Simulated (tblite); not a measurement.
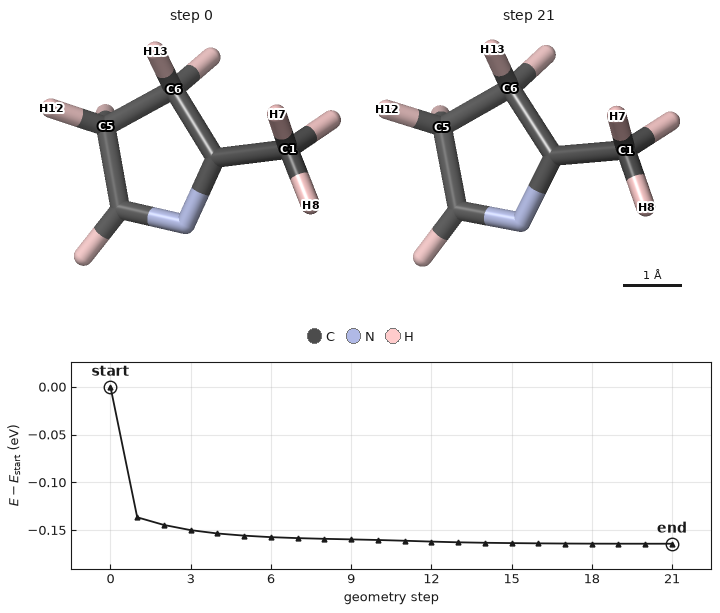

First and last geometry of a relaxation of C$_{5}$H$_{8}$N (multiplicity 2), with the history of the run. The picture is a stick view, seen at a tilt.

The calculation used tblite 0.8.0, GFN2-xTB geometry optimisation, gas phase. 

Read the history and describe the run.

It converged. The energy falls by 0.164 eV in 21 geometry steps. An H atom moves most after the best rigid fit: 0.062 Å. By element the largest moves are H 0.062 Å, N 0.053 Å, C 0.048 Å. Near-neighbour distances that change, for instance: C–N 1.378 → 1.314 Å, C–N 1.290 → 1.319 Å, C–C 1.507 → 1.478 Å, C–C 1.512 → 1.535 Å. Bond angles that change, for instance: C–N–C 105.3° → 109.9°, N–C–C 116.8° → 112.7°, C–C–C 121.0° → 124.1°. Cost: 0.09 s on 1 thread of Arm Neoverse V1 (shared host).
